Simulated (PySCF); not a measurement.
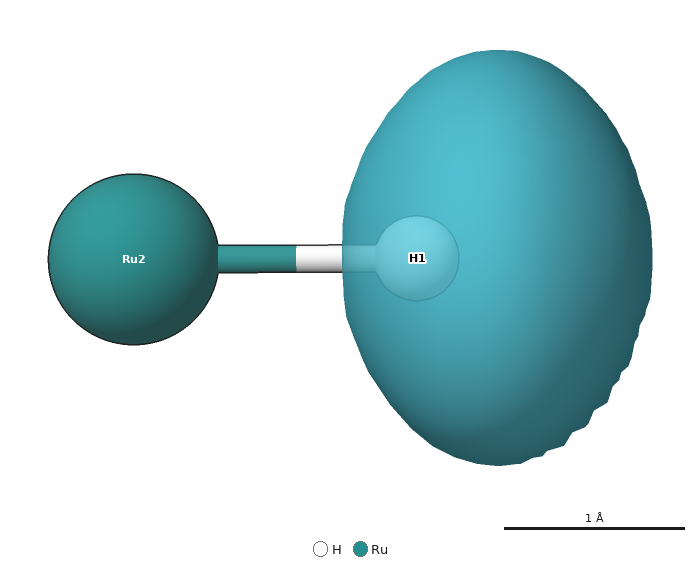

RuH (quartet). Isosurface of the electron localisation function at 0.75 (cyan), seen from one side. Only the valence region is drawn (cores and ρ < 0.01 e/Å³ removed).

Core potentials replace the inner electrons of Ru.

Level of theory: PySCF 2.14.0, PBE0/def2-TZVPPD, non-relativistic Hamiltonian with scalar-relativistic core potentials where named, at a bond length of 1.577 Å.

```xyz
2

H     0.0000    0.0000   -1.5616
Ru    0.0000    0.0000    0.0154
```

Describe the localisation domains.

Answer. At this value the surface marks out one region around a hydrogen nucleus.

Values along some short contacts:
Ru–H (1.58 Å): the ELF climbs to about 1 towards the hydrogen.
